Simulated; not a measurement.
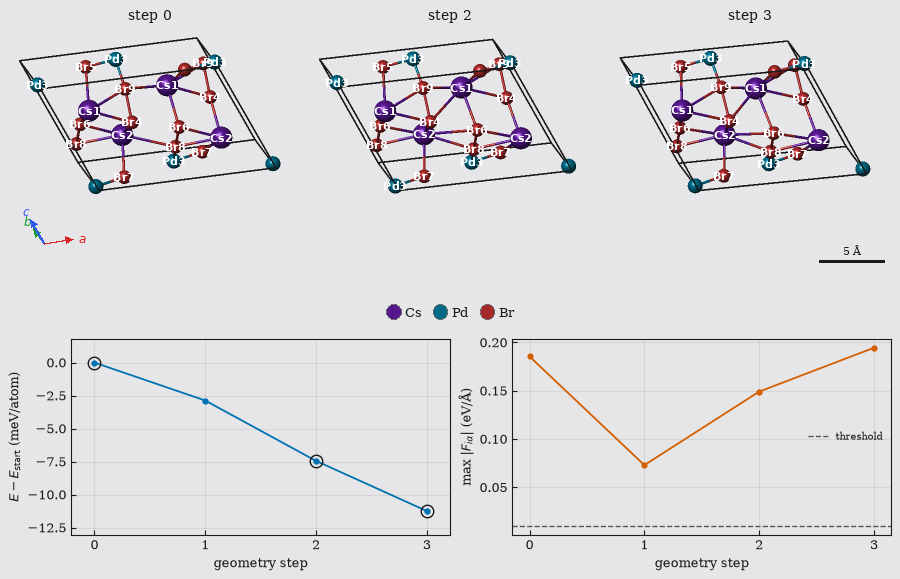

Frames of a relaxation of solid Cs2PdBr6 (built on the V2ZnO6-5 type type), marked on the history of the run. Style: ball-and-stick. Shown: the conventional cell (2 times the calculation's cell), from a free direction. Lengths and directions refer to the drawn axes.

Computed with an electronic-structure code, DFT, r2SCAN+rVV10, plane waves, PAW.

Input file:
```yaml
crystal:
  lattice:
    - [7.1586002826, -2.7385388683, -0.3971204689]
    - [7.1586002826, 2.7385388683, -0.3971204689]
    - [-4.1949530521, 0.0, 9.5260771034]
  atoms:
    - { symbol: Cs, position: [0.0463627278, 0.3394541622, 0.7010555774] }
    - { symbol: Cs, position: [0.6605458378, 0.9536372722, 0.2989444226] }
    - { symbol: Pd, position: [-0.1424188638, 1.1424188638, 0.0] }
    - { symbol: Br, position: [0.2550282837, 0.5114896375, 0.5488253523] }
    - { symbol: Br, position: [0.6452004499, -0.0028737591, 0.9572505342] }
    - { symbol: Br, position: [0.4885103625, 0.7449717163, 0.4511746477] }
    - { symbol: Br, position: [1.0028737591, 0.3547995501, 0.0427494658] }
    - { symbol: Br, position: [1.1709458956, 0.9190494526, 0.205410892] }
    - { symbol: Br, position: [0.0809505474, -0.1709458956, 0.794589108] }
kpoints:
  mp_grid: { grid: [6, 6, 4] }
hamiltonian:
  xc: r2scan
  dispersion: rvv10
scf:
  occupations: { method: fermi_dirac, width: 0.03 }
relax:
  f_tol: 0.01
  cell: {}
  max_steps: 120
output:
  write_density: true
  write_potential: true
  elf: true
  volumetric_format: npy
```

Launched with:
```bash
dft run input.yaml --threads 4 --pin off --max-ram 4608MiB --backend cpu --events-out ev --progress --plain --runs-dir out
```

**What happens along the run?**

The run was cut off at its time limit before the relaxation converged, so the last structure is only a point on the way. After 3 geometry steps the energy has fallen by 11.2 meV per atom. Largest force component: 0.19 eV/Å at the start, 0.19 eV/Å at the end. Pressure: 0.23 GPa at the start and −0.08 GPa at the end. The largest moves relative to the cell, 0.41 Å, are those of Cs1 and Cs2. Cs1 goes roughly along −a. By element the largest moves are Cs 0.41 Å, Br 0.33 Å, Pd 0.17 Å. The drawn cell changes as follows: a 14.339 → 13.566 Å (−5.4 %), b 5.477 → 5.298 Å (−3.3 %), c 10.409 → 10.697 Å (+2.8 %), β 116.9° → 117.9°; the volume changes by −6.7 %. Near-neighbour distances that change, for instance: Cs1–Br4 4.776 → 3.971 Å, Cs1–Br4 (another image) 4.890 → 4.389 Å, Cs1–Br9 4.222 → 3.793 Å, Cs1–Br6 3.666 → 3.966 Å. Bond angles that change, for instance: Cs1–Br7–Pd3 109.9° → 98.6°, Cs1–Br6–Cs1 99.4° → 90.2°, Br8–Pd3–Br9 105.5° → 96.6°. The space group stays C2 (No. 5). Cost: 7.7 min on 4 threads of Arm Neoverse N1, with other jobs on the host, peak memory 2.6 GiB. From step 0 to 2: Cs atoms move most (0.24 Å), volume −2.6 %, energy −7.4 meV per atom. From step 2 to 3: Cs and Br atoms move most (0.18 Å), volume −4.2 %, energy −3.8 meV per atom.

```csv
step,"E − E(0), meV/atom","largest force component, eV/Å","pressure, GPa","volume, Å³/atom"
0,0.00,0.1855,0.23,40.486
1,-2.87,0.0730,-0.07,40.190
2,-7.45,0.1491,-0.31,39.428
3,-11.25,0.1945,-0.08,37.756
```
